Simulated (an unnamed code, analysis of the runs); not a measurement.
# Conductance against length: (GeH2)2 chain with amine ends, between Au (111) faces with adatoms, and longer members, part 4 of 5

Wanted: G and thermopower along the series, and a fit against length.

unnamed code; DFT PBE, plane waves, PAW; relaxation of a junction, electrodes held but for their tips (the session's first sound run).

So far, conductance of the junction (G₀): step 3 (transmission between the leads, 86 atoms, molecule …) 0.0441; step 6 (89 atoms, molecule oligogermane 3, amine ends, units 3) 0.0219.

## Step 8: Relaxation of the scattering region, 92 atoms, molecule oligogermane 4, amine ends, units 4

This step: DFT PBE, plane waves, PAW; relaxation of a junction, electrodes held but for their tips (unnamed code).

System of this step: (GeH2)4 chain with amine ends, between Au (111) faces with adatoms. The cell holds 92 atoms: 74 Au, 2 N, 4 Ge and 12 H. Cell: a = 8.825 Å, b = 8.825 Å, c = 32.994 Å, α = 90.0°, β = 90.0°, γ = 60.0°. Electrodes: Au (111) 3x3 face with an adatom; the apex atoms were set 11.715 Å apart; the free molecule is [NH2][GeH2][GeH2][GeH2][GeH2][NH2]. Regions: lower lead, 37 atoms (37 Au); bridge, 18 atoms (2 N, 4 Ge and 12 H); upper lead, 37 atoms (37 Au). The structure is stacked along c, and the current runs across the ab planes.

The bridge and the electrodes' tips relax, while 72 atoms stay at the lead's spacing, so that the ends still repeat as a lead.

Input file input.yaml:

```yaml
crystal:
  lattice:
    - [8.8246926292, 0.0, 0.0]
    - [4.4123463146, 7.6424079975, 0.0]
    - [0.0, 0.0, 32.9944802116]
  atoms:
    - { symbol: Au, position: [0.722222222, 0.722222222, 0.0] }
    - { symbol: Au, position: [0.722222222, 0.055555556, 0.0] }
    - { symbol: Au, position: [0.722222222, 0.388888889, 0.0] }
    - { symbol: Au, position: [0.055555556, 0.722222222, 0.0] }
    - { symbol: Au, position: [0.055555556, 0.055555556, 0.0] }
    - { symbol: Au, position: [0.055555556, 0.388888889, 0.0] }
    - { symbol: Au, position: [0.388888889, 0.722222222, 0.0] }
    - { symbol: Au, position: [0.388888889, 0.055555556, 0.0] }
    - { symbol: Au, position: [0.388888889, 0.388888889, 0.0] }
    - { symbol: Au, position: [0.833333333, 0.833333333, 0.072793301] }
    - { symbol: Au, position: [0.833333333, 0.166666667, 0.072793301] }
    - { symbol: Au, position: [0.833333333, 0.5, 0.072793301] }
    - { symbol: Au, position: [0.166666667, 0.833333333, 0.072793301] }
    - { symbol: Au, position: [0.166666667, 0.166666667, 0.072793301] }
    - { symbol: Au, position: [0.166666667, 0.5, 0.072793301] }
    - { symbol: Au, position: [0.5, 0.833333333, 0.072793301] }
    - { symbol: Au, position: [0.5, 0.166666667, 0.072793301] }
    - { symbol: Au, position: [0.5, 0.5, 0.072793301] }
    - { symbol: Au, position: [0.944444444, 0.944444444, 0.145586601] }
    - { symbol: Au, position: [0.944444444, 0.277777778, 0.145586601] }
    - { symbol: Au, position: [0.944444444, 0.611111111, 0.145586601] }
    - { symbol: Au, position: [0.277777778, 0.944444444, 0.145586601] }
    - { symbol: Au, position: [0.277777778, 0.277777778, 0.145586601] }
    - { symbol: Au, position: [0.277777778, 0.611111111, 0.145586601] }
    - { symbol: Au, position: [0.611111111, 0.944444444, 0.145586601] }
    - { symbol: Au, position: [0.611111111, 0.277777778, 0.145586601] }
    - { symbol: Au, position: [0.611111111, 0.611111111, 0.145586601] }
    - { symbol: Au, position: [0.055555556, 0.055555556, 0.218379902] }
    - { symbol: Au, position: [0.055555556, 0.388888889, 0.218379902] }
    - { symbol: Au, position: [0.055555556, 0.722222222, 0.218379902] }
[... 7 lines left out ...]
    - { symbol: "N", position: [0.430403402, 0.55708422, 0.350969586] }
    - { symbol: Ge, position: [0.622274631, 0.514910652, 0.382744123] }
    - { symbol: Ge, position: [0.53272325, 0.580556282, 0.45198967] }
    - { symbol: Ge, position: [0.7796376, 0.525653586, 0.492561742] }
    - { symbol: Ge, position: [0.689939667, 0.586155248, 0.561885592] }
    - { symbol: "N", position: [0.586274108, 0.45539054, 0.577044191] }
    - { symbol: H, position: [0.334883844, 0.687558215, 0.355766705] }
    - { symbol: H, position: [0.381327556, 0.480661655, 0.362951618] }
    - { symbol: H, position: [0.695742233, 0.632575355, 0.368198094] }
    - { symbol: H, position: [0.765927042, 0.319886138, 0.379057069] }
    - { symbol: H, position: [0.459453034, 0.462948062, 0.466708155] }
    - { symbol: H, position: [0.389411189, 0.775615287, 0.455872656] }
    - { symbol: H, position: [0.851596587, 0.645166878, 0.478451437] }
    - { symbol: H, position: [0.923509793, 0.331048654, 0.488150434] }
    - { symbol: H, position: [0.851491806, 0.536281069, 0.589050723] }
    - { symbol: H, position: [0.555553905, 0.78363756, 0.566705798] }
    - { symbol: H, position: [0.678133668, 0.32448802, 0.571327078] }
    - { symbol: H, position: [0.482345772, 0.489231377, 0.557067564] }
[... 29 lines left out ...]
    - { symbol: Au, position: [0.611111111, 0.944444444, 0.927206699] }
    - { symbol: Au, position: [0.611111111, 0.277777778, 0.927206699] }
    - { symbol: Au, position: [0.944444444, 0.611111111, 0.927206699] }
    - { symbol: Au, position: [0.944444444, 0.944444444, 0.927206699] }
    - { symbol: Au, position: [0.944444444, 0.277777778, 0.927206699] }
    - { symbol: Au, position: [0.277777778, 0.611111111, 0.927206699] }
    - { symbol: Au, position: [0.277777778, 0.944444444, 0.927206699] }
    - { symbol: Au, position: [0.277777778, 0.277777778, 0.927206699] }
kpoints:
  mp_grid: { grid: [2, 2, 1] }
scf:
  occupations: { method: fermi_dirac, width: 0.1 }
hamiltonian:
  xc: pbe
relax:
  constraints:
    - { sites: [0, 1, 2, 3, 4, 5, 6, 7, 8, 9, 10, 11, 12, 13, 14, 15, 16, 17, 18, 19, 20, 21, 22, 23, 24, 25, 26, 27, 28, 29, 30, 31, 32, 33, 34, 35, 56, 57, 58, 59, 60, 61, 62, 63, 64, 65, 66, 67, 68, 69, 70, 71, 72, 73, 74, 75, 76, 77, 78, 79, 80, 81, 82, 83, 84, 85, 86, 87, 88, 89, 90, 91] }
  f_tol: 0.05
  max_steps: 35
```

The run is started by

```
> dft run input.yaml --threads 16 --pin off --max-ram 61440MiB --backend cuda --events-out ev --progress --plain --runs-dir out --max-vram 78GiB
```

Numbers of over 12 decimals in the logs are rounded to 6 here.

The program printed:

```text
[...]
Crystal: 92 atoms, lattice volume = 2225.210 Å³
Basis set: ecut = 420 eV, 43521 PW (Γ), exchange–correlation on 120×120×450 points (8 copies of the dense FFT grid, shifted against one another)
Bands: 891, of which v1, the nominal top of the filled ones, is band 742 counted from 1 (741 counted from 0)
Symmetry: 1 space group operations
[...]
k-points: 4
[...]
- { symbol: H, position: [0.872508, 0.662939, 0.486826] }
    - { symbol: H, position: [0.957094, 0.348967, 0.492757] }
    - { symbol: H, position: [0.856856, 0.510707, 0.601199] }
    - { symbol: H, position: [0.569089, 0.774906, 0.577709] }
    - { symbol: H, position: [0.670040, 0.323742, 0.577810] }
    - { symbol: H, position: [0.488124, 0.487831, 0.559600] }
[...]
- { symbol: Au, position: [0.944444, 0.277778, 0.927206699] }
    - { symbol: Au, position: [0.277777778, 0.611111, 0.927206699] }
    - { symbol: Au, position: [0.277778, 0.944444, 0.927206699] }
    - { symbol: Au, position: [0.277778, 0.277778, 0.927206699] }
```

Run time: 19 s. Hardware: 1 × NVIDIA GB200 with 16 threads of Arm Neoverse V2, shared host; peak memory 1.9 GiB.

The steps of the relaxation:

| step | energy less that of the first step (eV) | largest force component (eV/Å) |
| --- | --- | --- |
| 1 | 0.0000 | 1.2930 |
| 2 | -0.2487 | 0.6231 |
| 3 | -0.3101 | 0.2261 |
| 4 | -0.3005 | 0.2466 |
| 5 | -0.3220 | 0.0702 |
| 6 | -0.3285 | 0.0293 |
| 7 | -0.3301 | 0.0349 |
| 8 | -0.3310 | 0.0425 |
| 9 | -0.3319 | 0.0550 |
| 10 | -0.3329 | 0.0254 |
| 11 | -0.3329 | 0.0252 |

Relaxation step 4 was tried and not accepted.

The atoms that moved most (Å):

| atom | dx | dy | dz | length |
| --- | --- | --- | --- | --- |
| H52 | -0.066 | -0.195 | 0.401 | 0.451 |
| H51 | 0.375 | 0.137 | 0.152 | 0.428 |
| H50 | 0.263 | 0.136 | 0.276 | 0.405 |
| H53 | 0.081 | -0.067 | 0.363 | 0.378 |
| Ge41 | 0.276 | 0.095 | 0.216 | 0.363 |
| Ge40 | 0.319 | 0.052 | 0.053 | 0.327 |
| H48 | 0.283 | 0.110 | 0.071 | 0.312 |
| Ge42 | 0.145 | -0.024 | 0.268 | 0.305 |

The largest force component on a free atom ends at 0.025 eV/Å, under the limit of 0.05. The apex atoms end 11.85 Å apart, and their nearest bridge atoms lie at 2.24 Å (Au–N) and 2.23 Å (Au–N).

## Step 9: The open system, 92 atoms, molecule oligogermane 4, amine ends, units 4

This step: DFT PBE, plane waves, PAW; transmission of a junction between electrodes (unnamed code).

The transmission is computed for this geometry in the same way.

input.yaml, as its differences from that of step 8:

```diff
@@ -37,20 +37,20 @@
 [... 7 lines left out ...]
-    - { symbol: "N", position: [0.430403402, 0.55708422, 0.350969586] }
-    - { symbol: Ge, position: [0.622274631, 0.514910652, 0.382744123] }
-    - { symbol: Ge, position: [0.53272325, 0.580556282, 0.45198967] }
-    - { symbol: Ge, position: [0.7796376, 0.525653586, 0.492561742] }
-    - { symbol: Ge, position: [0.689939667, 0.586155248, 0.561885592] }
-    - { symbol: "N", position: [0.586274108, 0.45539054, 0.577044191] }
-    - { symbol: H, position: [0.334883844, 0.687558215, 0.355766705] }
-    - { symbol: H, position: [0.381327556, 0.480661655, 0.362951618] }
-    - { symbol: H, position: [0.695742233, 0.632575355, 0.368198094] }
-    - { symbol: H, position: [0.765927042, 0.319886138, 0.379057069] }
-    - { symbol: H, position: [0.459453034, 0.462948062, 0.466708155] }
-    - { symbol: H, position: [0.389411189, 0.775615287, 0.455872656] }
-    - { symbol: H, position: [0.851596587, 0.645166878, 0.478451437] }
-    - { symbol: H, position: [0.923509793, 0.331048654, 0.488150434] }
-    - { symbol: H, position: [0.851491806, 0.536281069, 0.589050723] }
-    - { symbol: H, position: [0.555553905, 0.78363756, 0.566705798] }
-    - { symbol: H, position: [0.678133668, 0.32448802, 0.571327078] }
-    - { symbol: H, position: [0.482345772, 0.489231377, 0.557067564] }
+    - { symbol: "N", position: [0.4492844827, 0.5454287488, 0.3503574343] }
+    - { symbol: Ge, position: [0.6447091207, 0.5129784206, 0.3822455375] }
+    - { symbol: Ge, position: [0.5654667653, 0.5873512683, 0.4535868961] }
+    - { symbol: Ge, position: [0.8046645019, 0.5380610327, 0.4990998188] }
+    - { symbol: Ge, position: [0.7078791311, 0.5830726216, 0.5700079219] }
+    - { symbol: "N", position: [0.5874245654, 0.455934007, 0.5798059073] }
+    - { symbol: H, position: [0.3474886328, 0.6714171971, 0.351951846] }
+    - { symbol: H, position: [0.4023797968, 0.4664283527, 0.3599717226] }
+    - { symbol: H, position: [0.7048551563, 0.6311481192, 0.3622776841] }
+    - { symbol: H, position: [0.7804388582, 0.3181362264, 0.377014367] }
+    - { symbol: H, position: [0.4843562031, 0.477374501, 0.4688643002] }
+    - { symbol: H, position: [0.4183793095, 0.7808528659, 0.4562503532] }
+    - { symbol: H, position: [0.8725080137, 0.662939014, 0.4868258213] }
+    - { symbol: H, position: [0.9570937165, 0.3489669467, 0.4927570847] }
+    - { symbol: H, position: [0.8568556755, 0.5107071315, 0.6011985272] }
+    - { symbol: H, position: [0.5690888415, 0.7749064272, 0.5777088479] }
+    - { symbol: H, position: [0.6700399423, 0.3237424289, 0.577810335] }
+    - { symbol: H, position: [0.488124236, 0.4878306816, 0.5596003143] }
 [... 29 lines left out ...]
@@ -65,3 +65,3 @@
 kpoints:
-  mp_grid: { grid: [2, 2, 1] }
+  mp_grid: { grid: [4, 4, 1] }
 scf:
@@ -70,6 +70,7 @@
   xc: pbe
-relax:
-  constraints:
-    - { sites: [0, 1, 2, 3, 4, 5, 6, 7, 8, 9, 10, 11, 12, 13, 14, 15, 16, 17, 18, 19, 20, 21, 22, 23, 24, 25, 26, 27, 28, 29, 30, 31, 32, 33, 34, 35, 56, 57, 58, 59, 60, 61, 62, 63, 64, 65, 66, 67, 68, 69, 70, 71, 72, 73, 74, 75, 76, 77, 78, 79, 80, 81, 82, 83, 84, 85, 86, 87, 88, 89, 90, 91] }
-  f_tol: 0.05
-  max_steps: 35
+output:
+  transmission: { leads: [[83, 0]], e_range: [-0.7, 0.7], de: 0.035, kmesh: [4, 4] }
+  dos: { projected: true, e_range: [-5, 4] }
+  write_potential: true
+  write_density: true
+  volumetric_format: npy
```

Atom lines that are left out differ too.

The program printed:

```text
[...]
Crystal: 92 atoms, lattice volume = 2225.210 Å³
Basis set: ecut = 420 eV, 43521 PW (Γ)
Bands: 891, of which v1, the nominal top of the filled ones, is band 742 counted from 1 (741 counted from 0)
Symmetry: 1 space group operations
[...]
k-points: 10 of 16 (time reversal used)
[...]
transmission: 450 of 500 steps passed
[...]
SCF converged after 9 iterations
[...]
--- Transmission ---
  basis      : 595 plane waves across, 50 finite elements along
  points     : 10, standing for a mesh of 4 x 4
  on the GPU : 10 of these points
[...]
filled         : 0.0 meV under the level at which it is neutral
    channels       : 7.687500e0 a spin
[...]
junction   : crystal 0 to crystal 0, -0.50 to 30.09 Å
    transmission   : 4.026010e-3 a spin
[...]
resistance     : 2.1192e0 Ω µm² beyond half of each lead's own
```

The job ended after 3 min (1 × NVIDIA GB200 with 16 threads; peak memory 19 GiB).

The conductance is 0.00411 G₀. The conductance is 0.19 times that of the last run that gave one. This chain holds gauche bonds, so it is not the stretched conformer. The lead's Hamiltonian steps by 26.1 meV, which the program calls too much for a lead. The largest term of the program's error estimate is 58 %, from band edges of the leads and from resonances.

## Step 10: Conductance and thermopower from T(E), 92 atoms

This step: Landauer integrals over the computed T(E), interpolated linearly between its energies (analysis of the runs above).

T(E) held rigid; rough near sharp steps of T(E). Table of conductance at 300 K by shift of the leads' level:

| shift of the leads' level (eV) | conductance at 300 K (G₀) |
| --- | --- |
| -0.350 | 0.00195 |
| -0.300 | 0.00203 |
| -0.250 | 0.00220 |
| -0.200 | 0.00243 |
| -0.150 | 0.00272 |
| -0.100 | 0.00309 |
| -0.050 | 0.00353 |
| 0.000 | 0.00411 |
| 0.050 | 0.00487 |
| 0.100 | 0.00596 |
| 0.150 | 0.00773 |
| 0.200 | 0.0102 |
| 0.250 | 0.0110 |
| 0.300 | 0.00929 |
| 0.350 | 0.00834 |

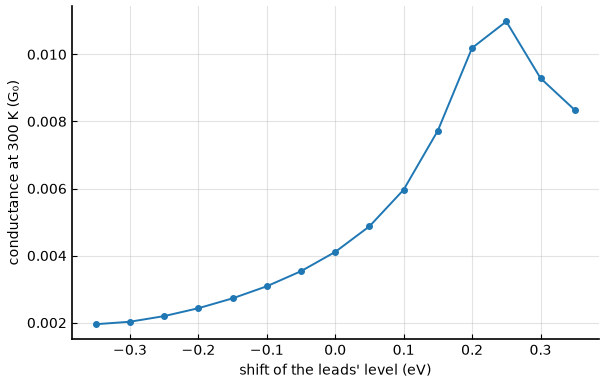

Conductance at 300 K, plotted against shift of the leads' level.

The thermopower is -23.9 μV/K. The Lorenz ratio is 1.05, where the Wiedemann-Franz law gives 1. These values rest on a semilocal level alignment and on the mesh across the current. Moving the level by up to 0.1 eV either way gives -34 to -19 μV/K.

(Part 4 of 5 ends here.)

[Logs are printed without paths, hosts, clocks, repeated set-up lines and the standing remarks that a program may print on its own settings, such as how far it seeks lower states.]

[Hosts, paths, dates, database ids (printed as entryN), source tags and the programs' standing remarks are cut or masked in the printed files.]
